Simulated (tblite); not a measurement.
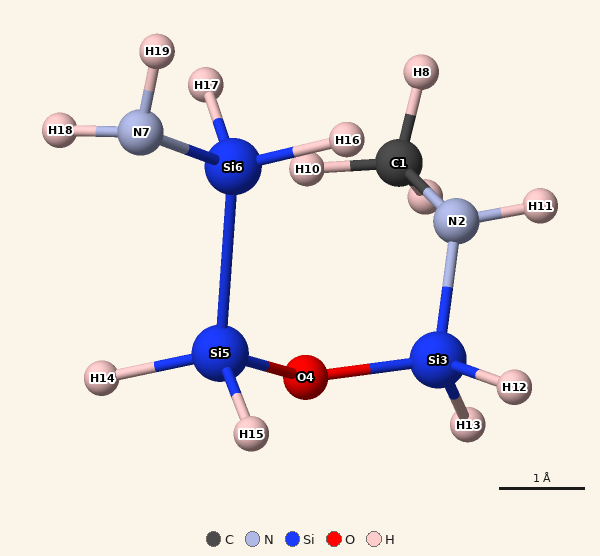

**Figure 1.** The starting structure (ball-and-stick view, seen at a tilt; atoms are numbered from 1 in the order of the input).

## Run report: CH₁₂N₂OSi₃, geometry relaxation (part 1 of 2)

- system: CH₁₂N₂OSi₃
- method: GFN2-xTB geometry optimisation, gas phase (tblite 0.8.0)

### Input
```
{"job": {"xc": "GFN2-xTB", "basis": "xTB", "kind": "relax"}, "charge": 0, "multiplicity": 1}
C     -2.428300     0.360100     1.043600
N     -1.818000     1.021200    -0.105800
Si    -1.558900     0.275200    -1.601700
O     -0.525900    -0.962300    -1.358600
Si     1.096300    -1.215400    -1.102700
Si     1.927300     0.125700     0.619600
N      3.567500    -0.159600     1.020400
H     -2.419200     1.044200     1.909600
H     -3.475400     0.097700     0.838700
H     -1.900400    -0.545100     1.340700
H     -2.298400     1.895000    -0.264600
H     -0.986800     1.285900    -2.506600
H     -2.882900    -0.200700    -2.077400
H      1.319600    -2.647500    -0.773900
H      1.814700    -0.926100    -2.379600
H      1.851900     1.567800     0.296800
H      1.202900    -0.117400     1.890900
H      3.648800    -1.076600     1.475200
H      3.855400     0.522400     1.727900
```

The first line tells a small driver script what to run in tblite; the rest is the geometry in Å.

Hardware: 1 CPU thread, shared host.

Command:
```bash
OMP_NUM_THREADS=1 python <driver script> task.json out
```

### What the program printed
```
step      E/eV     max force
  0    -638.83796    1.696
  1    -638.92617    0.560
  2    -638.96820    0.644
  3    -639.04802    0.839
  4    -639.09352    0.939
  5    -639.15443    0.581
  6    -639.19174    0.558
  7    -639.22658    0.421
  8    -639.25233    0.358
  9    -639.26824    0.290
 10    -639.27767    0.219
 11    -639.28656    0.208
 12    -639.29400    0.241
 13    -639.29922    0.176
 14    -639.30218    0.096
 15    -639.30392    0.104
 16    -639.30558    0.130
 17    -639.30756    0.114
 18    -639.30971    0.114
 19    -639.31160    0.118
 20    -639.31292    0.085
 21    -639.31396    0.079
 22    -639.31514    0.094
 23    -639.31667    0.103
 24    -639.31843    0.106
 25    -639.32016    0.094
 26    -639.32189    0.105
 27    -639.32392    0.133
 28    -639.32635    0.134
 29    -639.32866    0.128
 30    -639.33033    0.091
 31    -639.33155    0.078
 32    -639.33290    0.099
 33    -639.33452    0.095
 34    -639.33610    0.118
 35    -639.33742    0.110
 36    -639.33850    0.079
 37    -639.33940    0.066
 38    -639.34015    0.059
 39    -639.34083    0.052
 40    -639.34148    0.061
 41    -639.34216    0.068
 42    -639.34289    0.088
 43    -639.34365    0.074
 44    -639.34452    0.080
 45    -639.34548    0.061
 46    -639.34629    0.059
 47    -639.34675    0.060
 48    -639.34726    0.056
 49    -639.34774    0.054
 50    -639.34818    0.044
 51    -639.34845    0.032
 52    -639.34845    0.032
 53    -639.34854    0.029
 54    -639.34871    0.025
 55    -639.34880    0.031
 56    -639.34893    0.024
 57    -639.34899    0.030
 58    -639.34909    0.029
 59    -639.34921    0.032
 60    -639.34936    0.039
 61    -639.34949    0.030
 62    -639.34959    0.024
 63    -639.34969    0.027
 64    -639.34982    0.040
 65    -639.34997    0.039
 66    -639.35010    0.027
 67    -639.35019    0.026
 68    -639.35027    0.022
 69    -639.35036    0.029
 70    -639.35045    0.026
 71    -639.35052    0.021
 72    -639.35059    0.026
 73    -639.35068    0.027
 74    -639.35082    0.043
 75    -639.35100    0.049
 76    -639.35117    0.036
 77    -639.35128    0.024
 78    -639.35135    0.023
 79    -639.35142    0.024
 80    -639.35151    0.030
 81    -639.35161    0.035
 82    -639.35173    0.027
 83    -639.35184    0.031
 84    -639.35196    0.031
 85    -639.35209    0.034
 86    -639.35219    0.036
 87    -639.35227    0.025
 88    -639.35233    0.018
 89    -639.35239    0.020
 90    -639.35246    0.021
 91    -639.35254    0.021
 92    -639.35261    0.018
 93    -639.35266    0.021
 94    -639.35271    0.022
 95    -639.35277    0.019
 96    -639.35282    0.018
 97    -639.35287    0.015
 98    -639.35292    0.020
 99    -639.35298    0.023
100    -639.35304    0.021
101    -639.35309    0.015
102    -639.35312    0.013
103    -639.35315    0.014
104    -639.35318    0.015
105    -639.35321    0.016
106    -639.35324    0.016
107    -639.35327    0.013
108    -639.35329    0.013
109    -639.35331    0.009
110    -639.35333    0.011
111    -639.35335    0.011
112    -639.35338    0.012
113    -639.35342    0.013
114    -639.35346    0.014
115    -639.35349    0.013
116    -639.35352    0.010
117    -639.35355    0.010
118    -639.35358    0.014
119    -639.35361    0.013
120    -639.35365    0.012
121    -639.35368    0.010
122    -639.35371    0.014
123    -639.35374    0.013
124    -639.35376    0.009
125    -639.35378    0.009
126    -639.35379    0.007
127    -639.35379    0.008
128    -639.35380    0.007
129    -639.35381    0.007
130    -639.35382    0.005
131    -639.35383    0.005
132    -639.35383    0.006
133    -639.35384    0.008
134    -639.35385    0.010
135    -639.35387    0.008
136    -639.35388    0.006
137    -639.35388    0.006
138    -639.35389    0.007
139    -639.35390    0.011
140    -639.35392    0.011
141    -639.35394    0.008
142    -639.35396    0.009
143    -639.35397    0.008
144    -639.35399    0.011
145    -639.35401    0.012
146    -639.35403    0.010
147    -639.35405    0.013
148    -639.35406    0.013
149    -639.35409    0.009
150    -639.35411    0.009
151    -639.35413    0.008
152    -639.35415    0.008
153    -639.35416    0.008
154    -639.35417    0.011
155    -639.35419    0.008
156    -639.35420    0.009
157    -639.35421    0.009
158    -639.35423    0.009
159    -639.35425    0.011
160    -639.35427    0.009
161    -639.35428    0.005
162    -639.35428    0.005
163    -639.35429    0.007
164    -639.35430    0.010
165    -639.35431    0.012
166    -639.35434    0.013
167    -639.35435    0.009
168    -639.35437    0.007
169    -639.35438    0.009
170    -639.35440    0.011
171    -639.35441    0.011
172    -639.35442    0.009
173    -639.35443    0.007
174    -639.35444    0.008
175    -639.35445    0.006
176    -639.35445    0.007
177    -639.35446    0.007
178    -639.35447    0.008
179    -639.35449    0.011
180    -639.35451    0.012
181    -639.35453    0.009
182    -639.35455    0.010
183    -639.35457    0.010
184    -639.35458    0.010
185    -639.35460    0.008
186    -639.35460    0.005
187    -639.35461    0.005
188    -639.35462    0.005
189    -639.35462    0.007
190    -639.35463    0.007
191    -639.35463    0.006
192    -639.35464    0.007
193    -639.35464    0.006
194    -639.35465    0.004
195    -639.35465    0.005
196    -639.35466    0.006
197    -639.35466    0.010
198    -639.35467    0.012
199    -639.35468    0.010
200    -639.35469    0.005
201    -639.35470    0.005
202    -639.35470    0.005
203    -639.35471    0.005
204    -639.35471    0.005
205    -639.35472    0.006
206    -639.35472    0.006
207    -639.35473    0.006
208    -639.35473    0.006
209    -639.35474    0.005
210    -639.35474    0.005
211    -639.35474    0.004
212    -639.35475    0.004
213    -639.35475    0.004
```

### Trajectory as extended XYZ (Å, eV, eV/Å), 12 frames, from step=0 to step=213
```
19
Properties=species:S:1:pos:R:3:forces:R:3 step=0 energy=-638.83796
C    -2.4283    0.3601    1.0436   -0.1710   0.3980   0.1970
N    -1.8180    1.0212   -0.1058   -0.2820   0.4810   1.1590
Si   -1.5589    0.2752   -1.6017    0.0380  -0.6890  -0.8580
O    -0.5259   -0.9623   -1.3586    0.5850   0.0330  -0.0580
Si    1.0963   -1.2154   -1.1027    0.3100   0.2780   0.1450
Si    1.9273    0.1257    0.6196   -1.5740   0.1490  -0.6140
N     3.5675   -0.1596    1.0204    0.7320  -0.4050   1.0120
H    -2.4192    1.0442    1.9096    0.0520  -0.1760  -0.3070
H    -3.4754    0.0977    0.8387    0.0820  -0.0580   0.0690
H    -1.9004   -0.5451    1.3407    0.1360   0.0990  -0.3430
H    -2.2984    1.8950   -0.2646    0.0960   0.2070   0.2970
H    -0.9868    1.2859   -2.5066   -0.0540  -0.1850   0.1850
H    -2.8829   -0.2007   -2.0774    0.4710  -0.3240  -0.1920
H     1.3196   -2.6475   -0.7739   -0.4220   0.1820  -0.2360
H     1.8147   -0.9261   -2.3796   -0.3630  -0.1530   0.2140
H     1.8519    1.5678    0.2968    0.0480  -0.1410   0.1510
H     1.2029   -0.1174    1.8909   -0.2750   0.1850  -0.0200
H     3.6488   -1.0766    1.4752    0.3450   0.4480  -0.3950
H     3.8554    0.5224    1.7279    0.2470  -0.3290  -0.4080
19
Properties=species:S:1:pos:R:3:forces:R:3 step=19 energy=-639.31160
C    -2.4342    0.3790    1.0431    0.0210   0.0130  -0.0180
N    -1.8829    1.0646   -0.1027    0.0030   0.0390  -0.0290
Si   -1.5398    0.2649   -1.5846    0.0610  -0.0070   0.0150
O    -0.4294   -0.8718   -1.3002    0.0300  -0.0350  -0.0240
Si    1.1487   -1.1973   -1.0486    0.0270  -0.0390  -0.0340
Si    1.8135    0.1418    0.6910    0.0300  -0.0090  -0.0210
N     3.4764   -0.1833    1.0497   -0.0320   0.0110  -0.0050
H    -2.3683    1.0209    1.9209    0.0210  -0.0260   0.0670
H    -3.4816    0.0903    0.8982   -0.0240   0.0120   0.0230
H    -1.8532   -0.5240    1.2170    0.0000  -0.0170   0.0020
H    -2.2330    2.0064   -0.1713   -0.0530   0.0250  -0.0070
H    -1.0125    1.3108   -2.4514   -0.0040   0.0350  -0.0270
H    -2.6211   -0.5228   -2.1641   -0.0940  -0.0390  -0.0590
H     1.1124   -2.6581   -0.8596    0.0010   0.0360   0.0290
H     1.7940   -0.9615   -2.3518    0.0250  -0.0060   0.0420
H     1.8448    1.5812    0.3974    0.0020   0.0490  -0.0150
H     0.9316    0.0273    1.8738   -0.0130  -0.0060   0.0850
H     3.7606   -1.1125    1.3155   -0.0150   0.0150  -0.0330
H     3.9642    0.4886    1.6204    0.0160  -0.0490   0.0070
19
Properties=species:S:1:pos:R:3:forces:R:3 step=38 energy=-639.34015
C    -2.3960    0.3680    1.0338   -0.0050  -0.0240   0.0190
N    -1.9404    1.0559   -0.1522   -0.0320   0.0150   0.0340
Si   -1.5565    0.2708   -1.6336    0.0010   0.0060   0.0270
O    -0.3955   -0.8198   -1.3688    0.0010  -0.0140  -0.0030
Si    1.1507   -1.1612   -0.9861    0.0000  -0.0380   0.0080
Si    1.7819    0.1970    0.7467    0.0340  -0.0130  -0.0020
N     3.4468   -0.1952    1.0107    0.0000   0.0140   0.0290
H    -2.1802    0.9679    1.9208    0.0270  -0.0100  -0.0040
H    -3.4722    0.1595    1.0150   -0.0160   0.0120  -0.0160
H    -1.8718   -0.5806    1.1158    0.0480  -0.0090  -0.0190
H    -2.3710    1.9647   -0.2238    0.0140   0.0220  -0.0190
H    -1.0665    1.3479   -2.4853   -0.0130   0.0120  -0.0340
H    -2.6127   -0.5545   -2.2171   -0.0250  -0.0190  -0.0450
H     1.0823   -2.6109   -0.7321   -0.0240   0.0050   0.0230
H     1.9193   -1.0076   -2.2320   -0.0300   0.0140  -0.0090
H     1.8096    1.6371    0.4465    0.0320   0.0060   0.0280
H     0.9577    0.0958    1.9778    0.0180  -0.0140  -0.0140
H     3.7195   -1.1606    1.1092   -0.0150   0.0570  -0.0030
H     3.9853    0.3702    1.6472   -0.0160  -0.0210   0.0000
19
Properties=species:S:1:pos:R:3:forces:R:3 step=58 energy=-639.34909
C    -2.3598    0.3493    1.0157    0.0120   0.0080   0.0040
N    -1.9793    1.0523   -0.1873    0.0070   0.0030  -0.0010
Si   -1.5859    0.2781   -1.6699    0.0000   0.0060  -0.0010
O    -0.4089   -0.7894   -1.3789    0.0000   0.0030   0.0000
Si    1.1221   -1.1418   -0.9528    0.0050   0.0090  -0.0010
Si    1.7921    0.2195    0.7668   -0.0200   0.0040  -0.0050
N     3.4548   -0.1829    1.0168   -0.0010   0.0100  -0.0070
H    -2.0577    0.9222    1.8952   -0.0050   0.0140   0.0150
H    -3.4403    0.1711    1.0713    0.0150  -0.0160   0.0060
H    -1.8491   -0.6106    1.0382   -0.0040  -0.0010  -0.0290
H    -2.4166    1.9590   -0.2383   -0.0080  -0.0050  -0.0010
H    -1.1164    1.3576   -2.5317    0.0000   0.0050  -0.0050
H    -2.6185   -0.5669   -2.2735   -0.0040  -0.0010   0.0030
H     1.0153   -2.5769   -0.6386   -0.0060  -0.0160   0.0030
H     1.8993   -1.0378   -2.1977   -0.0060  -0.0040   0.0000
H     1.8399    1.6685    0.5135   -0.0040  -0.0100  -0.0020
H     0.9833    0.0930    2.0054    0.0000  -0.0040   0.0000
H     3.7335   -1.1497    1.0346    0.0100  -0.0130   0.0110
H     3.9825    0.3298    1.7035    0.0090   0.0080   0.0100
```

The GFN2-xTB geometry optimisation behind this (19 atoms in its input) took 1.8 s on one thread of Arm Neoverse V1. The machine was shared, so the time is rough.
